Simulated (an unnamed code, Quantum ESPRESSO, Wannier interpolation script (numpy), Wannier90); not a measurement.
# free-standing triangular Ru monolayer, spacing 3.288 A: Hall conductivities by two programs, part 2 of 2

The same cell of free-standing triangular Ru monolayer, spacing 3.288 A goes through two programs. Which numbers are robust?

unnamed code, and Quantum ESPRESSO with Wannier90; PBE, plane waves, spinors with spin–orbit coupling; Wannier interpolation.

So far. Step 4 (Berry-phase sums): On the meshes from coarse to fine the spin Hall component z:xy at 200 K reads -0.300, -0.300 and -0.301 (hbar/e) e²/h. The last step changes it by under 1 %, so at the Fermi energy the sum has settled for this model. Step 5 (The state with spin–orbit coupling, Quantum ESPRESSO): The run ends ferromagnetic, in the typed pattern.

## Step 8: Wannier90

Level of this step: PBE plane-wave DFT on spinors with spin-orbit coupling, PseudoDojo norm-conserving fully relativistic potentials; Wannier functions (Wannier90).

The subspace is chosen for smoothness across the zone with the frozen states kept; with no localisation steps the functions are the projections of the trial orbitals on that subspace.

Input file w.win:

```
num_wann = 18
num_bands = 81
exclude_bands = 1-8
dis_win_max = 22.73
dis_froz_max = 1.53
dis_num_iter = 100
dis_conv_tol = 1e-7
dis_mix_ratio = 0.8
num_iter = 0
conv_tol = 1e-6
conv_window = 4
num_print_cycles = 50
guiding_centres = true
spinors = true
spn_formatted = true
write_u_matrices = true
begin projections
f=0.000000,0.000000,0.500000:s;p;d
end projections
begin unit_cell_cart
ang
 3.28800000 0.00000000 0.00000000
 -1.64400000 2.84749200 0.00000000
 0.00000000 0.00000000 14.00000000
end unit_cell_cart
begin atoms_frac
Ru 0.00000000 0.00000000 0.50000000
end atoms_frac
mp_grid = 5 5 1
begin kpoints
 0.0000000000 0.0000000000 0.0000000000
 0.0000000000 0.2000000000 0.0000000000
 0.0000000000 0.4000000000 0.0000000000
 ... (the rest of the uniform mesh)
end kpoints
```

On the command line:

```sh
$ OMP_NUM_THREADS=1 mpirun -n 2 wannier90.x w > wannier90.out
```

Output:

```text
[excerpt: banners, tables of k-points and intermediate centres left out]
                                    SYSTEM
                                    ------
                              Lattice Vectors (Ang)
                    a_1     3.288000   0.000000   0.000000
                    a_2    -1.644000   2.847492   0.000000
                    a_3     0.000000   0.000000  14.000000
                   Unit Cell Volume:     131.07575  (Ang^3)
                        Reciprocal-Space Vectors (Ang^-1)
                    b_1     1.910944   1.103284  -0.000000
[...]
 All done: wannier90 exiting
```

Hardware: 2 MPI ranks of Arm Neoverse V2, shared host.

This step gave:

```yaml
gauge_invariant_spread: 19.46 Å²
diagonal_spread: 9.40e-5 Å²
off_diagonal_spread: 12.56 Å²
total_spread: 32.01 Å²
```

Interpolated by postw90 (geninterp) along a path through the zone, the model misses the run's bands near the Fermi energy by 15 meV r.m.s. (160 meV at most).

## Step 9: Interpolation on dense meshes

The same sums are made on Wannier90's model.

A script takes Wannier90's subspace and gauge as they are, with no iterations of its own, and reads the exact spin matrices. Pairs of states closer than 0.02 eV are damped in the spin and orbital sums (the key broadening serves the optics alone). Meshes are rounded to multiples of the Wannier mesh, and the results are averaged over the point group, which imposes its zeros and equalities. The key l_leaves_out drops the listed p shells from the orbital operator. The cell holds 14.0 Å along the normal, vacuum included. Logs give S/cm of that cell; tables and results give the sheet's conductance, and components with a current or field along the normal have no meaning. The axis is that of the majority spin, which the programs print as a positive magnetization.

Input file berry.in:

```
seed = w
model = wannier90
reduce_mesh = true
fermi_energy = -1.47442
temperature = 200
threads = 2
electrons = 8
moments = -0.000 -0.000 2.623
meshes = 55 55 1  125 125 1  185 185 1
outer_window = -5.19 22.73
frozen_window = -5.19 1.53
l_leaves_out = 2  # p shells of the metals
broadening = 0.2
plane = -0.5 -0.5 -0.0  1 0 0  0 1 0
plane_points = 61
node_window = 0.2
node_mesh = 14
```

On the command line:

```sh
$ python berry.py berry.in
```

Output:

```text
Wannier interpolation of Berry-phase quantities

 bands 81, functions 18, k-points 25 (5 5 1), neighbours 8
 states in the outer window: 70 to 80; frozen: 10 to 14
 subspace: Omega_I = 19.4573 A^2 [...]; least singular value of the projections 1.96e-01; [...]; share on the trial orbitals 0.9842
 total spread 32.0139 A^2
   n      centre (A)                     spread (A^2)
   1    0.0000    0.0000    7.0000     2.4765
   2    0.0000    0.0000    7.0000     2.5476
   3    0.0000    0.0000    7.0000     3.4529
   4    0.0000    0.0000    7.0000     2.9054
   5    0.0000    0.0000    7.0000     2.7960
   6    0.0000    0.0000    7.0000     2.9113
[...]
sums are averaged over 24 operations of the point group (12 with time reversal)
 Fermi level of the model for 8 electrons at 200 K: -1.3948 eV (+80 meV from the typed one)
 model ready after 1 s

 anomalous Hall conductivity at the Fermi level (S/cm)
   mesh            T = 0: yz          zx          xy    |  T: yz          zx          xy       seconds   points summed
   55   55    1          0.0         0.0      -309.5  |         0.0         0.0      -299.5       0.7      3025
  125  125    1          0.0         0.0      -310.2  |         0.0         0.0      -299.5       0.4      1625
  185  185    1          0.0         0.0      -310.7  |         0.0         0.0      -299.6       0.8      3325
 mesh 55 55 1: spin Hall z:xy x:yz y:zx     -78.3      -1.9       7.4; orbital     532.9    -219.3     -73.2; Nernst   0.000   0.000  -0.544
 mesh 125 125 1: spin Hall z:xy x:yz y:zx     -78.1      -1.8       7.2; orbital     532.9    -219.4     -72.9; Nernst   0.000   0.000  -0.531
 mesh 185 185 1: spin Hall z:xy x:yz y:zx     -78.3      -1.8       7.2; orbital     532.8    -219.3     -73.0; Nernst   0.000   0.000  -0.532
 largest part removed by the averaging on the shifted mesh 55 55 1 (noise of model and mesh): ahc 0, shc 0, ohc 0

 at the Fermi level, T = 200 K: states below 8.000, density of states 2.295 /eV a cell
 anomalous Nernst conductivity yz zx xy (A/(m K)):     0.000     0.000    -0.532
 plasma energies xx yy zz (eV):    3.410    3.410    0.000
 spin moment of the model (muB):    0.000    0.000    2.805
 orbital moment about the atoms (muB):   0.0000   0.0000   0.4243
 spin Hall conductivity ((hbar/e) S/cm); rows current, columns field
   x         0.0        0.0        0.0
             0.0        0.0       -1.8
             0.0       -7.2        0.0
   y         0.0        0.0        1.8
             0.0        0.0        0.0
             7.2        0.0        0.0
   z         0.0      -78.3        0.0
            78.3        0.0        0.0
             0.0        0.0        0.0
 orbital (atom-centred) Hall conductivity ((hbar/e) S/cm); rows current, columns field
   x         0.0        0.0        0.0
             0.0        0.0     -219.3
             0.0       73.0        0.0
   y         0.0        0.0      219.3
             0.0        0.0        0.0
           -73.0        0.0        0.0
   z         0.0      532.8        0.0
          -532.8        0.0        0.0
             0.0        0.0        0.0
[...]
curvature map on 61 x 61 points: largest |Omega| x y z (A^2)        0.0        0.0       13.7

 touching points of neighbouring bands within 0.2 eV: 16 found (0 s; the search isn't exhaustive)
    k (fractional)              lower band  E-EF (eV)  Chern number
  -0.3465  -0.2067   0.0000        8       0.120 line or unresolved
  -0.2066  -0.3465   0.0000        8       0.121 line or unresolved
  -0.1356   0.1531   0.0000       10       0.168 line or unresolved
   0.1532  -0.1356   0.0000       10       0.168 line or unresolved
   0.1497   0.0178   0.0000        9       0.110 line or unresolved
   0.0164   0.1506   0.0000        9       0.110 line or unresolved
  -0.3844  -0.3665   0.0000        8      -0.027 line or unresolved
  -0.3666  -0.3842   0.0000        8      -0.027 line or unresolved
   0.0699   0.0959   0.0000       10       0.175 line or unresolved
   0.3799   0.3699   0.0000        8      -0.031 line or unresolved
   0.3687   0.2498   0.0000        8      -0.030 line or unresolved
   0.2498   0.3687   0.0000        8      -0.030 line or unresolved
   0.0714   0.3143   0.0000        8       0.135 line or unresolved
   0.3143   0.0713   0.0000        8       0.135 line or unresolved
  -0.1542   0.0203   0.0000       10       0.169 line or unresolved
   0.0203  -0.1542   0.0000       10       0.169 line or unresolved

 done after 3 s
```

Run time: 3.8 s. Hardware: 2 threads; peak memory 0.16 GiB; 5.9 s of CPU time.

Counting electrons on the dense mesh moves the Fermi energy by +80 meV from the typed one; the mesh and smearing of the self-consistent run and the miss of the model all enter. All sums of the script use the moved value.

The model follows the run's bands within 1.5 eV of the Fermi energy to 15 meV r.m.s. and 160 meV at worst, inside the 50 and 400 meV that were set as limits.

On the meshes from coarse to fine the Hall conductance at 200 K reads -1.082, -1.082 and -1.083 e²/h. The last step changes it by under 1 %, so at the Fermi energy the sum has settled for this model.

On the meshes from coarse to fine the spin Hall component z:xy at 200 K reads -0.283, -0.282 and -0.283 (hbar/e) e²/h. The last step changes it by under 1 %, so at the Fermi energy the sum has settled for this model.

## Step 10: The two chains compared

Potentials: norm-conserving in the unnamed code, norm-conserving in Quantum ESPRESSO (the same PseudoDojo files). Cutoffs 910 and 1156.5 eV, self-consistent meshes 9×9×1 and 7×7×1, smearing 0.05 and 0.136 eV.

| quantity | unnamed code | Quantum ESPRESSO |
| --- | --- | --- |
| Hall conductivity, xy (e²/h) | -1.053 | -1.083 |
| spin Hall conductivity ((hbar/e) e²/h) | -0.301 | -0.283 |
| miss along the path near the Fermi energy, r.m.s. (eV) | 0.02453 | 0.0153 |

The runs together. The anomalous Hall conductivity by shift of the Fermi energy, zero at the neutral filling:

| shift of the Fermi energy (eV) | unnamed code (e²/h) | Quantum ESPRESSO (e²/h) |
| --- | --- | --- |
| -1.50 | -1.27 | -1.30 |
| -1.25 | -0.686 | -0.423 |
| -1.00 | -1.21 | -0.965 |
| -0.75 | -3.95 | -4.19 |
| -0.50 | 0.239 | 0.465 |
| -0.25 | -1.57 | -1.88 |
| 0.00 | -1.05 | -1.08 |
| 0.25 | -0.351 | -0.325 |
| 0.50 | 0.232 | -0.852 |
| 0.75 | 1.22 | 0.958 |
| 1.00 | 0.322 | 0.321 |
| 1.25 | 1.24 | 1.31 |
| 1.50 | 0.838 | 0.819 |

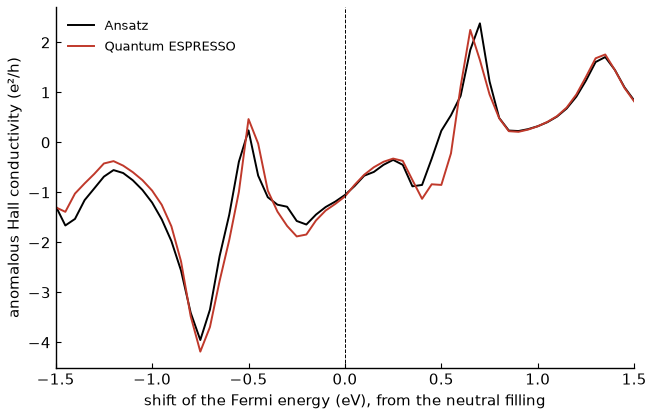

Anomalous Hall conductivity, plotted against shift of the Fermi energy.

## Step 11: By hand

The log gives -299.6 S/cm for a cell 14.00 Å high. A sheet's conductance is that value times the height: -299.6 S/cm × 14.00×10⁻⁸ cm = -4.195×10⁻⁵ S. One quantum is e²/h = 3.874×10⁻⁵ S, so the sheet carries -1.083 e²/h, whatever the vacuum.

## Step 12: Outcome

| Property | Result |
| --- | --- |
| Hall conductivity, xy, the unnamed code | -1.053 e²/h |
| Hall conductivity, xy, Quantum ESPRESSO | -1.083 e²/h |
| spin Hall conductivity, the unnamed code | -0.301 (hbar/e) e²/h |
| spin Hall conductivity, Quantum ESPRESSO | -0.283 (hbar/e) e²/h |

The Hall conductivities, -1.05 and -1.08, differ by 2.8 % of the larger. The spin Hall conductivities, -0.301 and -0.283, differ by 6.0 % of the larger. A shift of the Fermi energy by ±0.1 eV moves the largest component of the unnamed-code model between -1.29 and -0.667 e²/h, so doping, disorder or another functional can change it much. Leaving out the off-diagonal position elements (the tight-binding limit) moves the Hall vector by 0.49 %. Over the scan the two curves (xy) lie furthest apart at a shift of 0.50 eV (0.232 against -0.852), which is 26 % of the larger curve's peak. Both models are summed by one script on like meshes, so this tests the states and the Wannier functions, not the sum. The spin operators differ too: projected for the unnamed code, exact for Quantum ESPRESSO. The self-consistent runs give net moments of 2.89 and 2.75 μB a cell. In the results only the spin Hall component with the spin along the moments is given; where spin–orbit splittings are small, it also hangs on the damping of close pairs (0.02 eV here). Only the intrinsic part is computed; wherever there are carriers, scattering adds side-jump and skew parts of either sign. The typed magnetic state was kept; it was not shown to be the lowest, and a real sample may order otherwise. The atoms were not relaxed.

[Logs and program files are shortened in this print: banners, set-up blocks, solver, clock and traceback lines can be left out without a mark of their own.]

[Logs are printed without paths, hosts, clocks, repeated set-up lines and the standing remarks that a program may print on its own settings, such as how far it seeks lower states.]

[Hosts, paths, dates, database ids (printed as entryN), source tags and the programs' standing remarks are cut or masked in the printed files.]

[Where a cell is said to come from a database of computed structures, the database is the Materials Project.]

[Lattice constants of own cells that a recipe calls measured were typed without a cited source.]

[This study's Quantum ESPRESSO runs used version 7.5.]
